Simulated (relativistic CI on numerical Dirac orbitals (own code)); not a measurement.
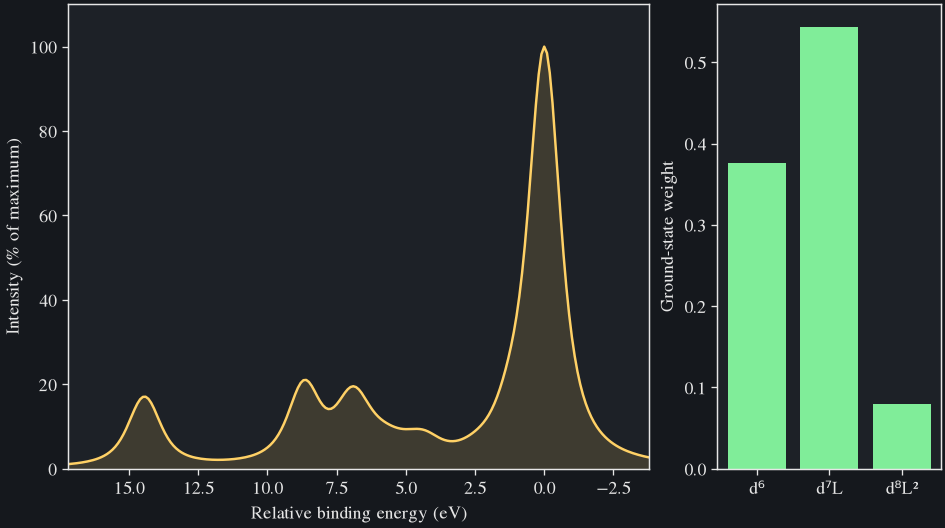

1s photoemission of nominal Ni⁴⁺ (d⁶) with Δ = −1.6, U_dd = 7.4, U_pd = 8.7, 10Dq = −0.4 (ligand 0), V(eg) = 1.3, V(t2g) = −2.21 eV, final-state hopping scaled by 0.8. Charge-transfer multiplet model of a cubic metal–ligand cluster, up to 2 ligand holes (L), atomic integrals computed for Dirac–Coulomb–Breit ions and scaled by 0.8, 300 K, Voigt broadening (Lorentzian 1.1 eV, Gaussian 0.6 eV). Energies are counted from the highest peak in the lower part of the range.

> What does the figure show?

The main maxima lie at 0.0 eV (100), 6.9 eV (20), 8.6 eV (21) and 14.4 eV (17), heights in % of the largest. The ground state is 38 % d⁶, 54 % d⁷L and 8 % d⁸L², with 6.70 d electrons and S = 1.99.
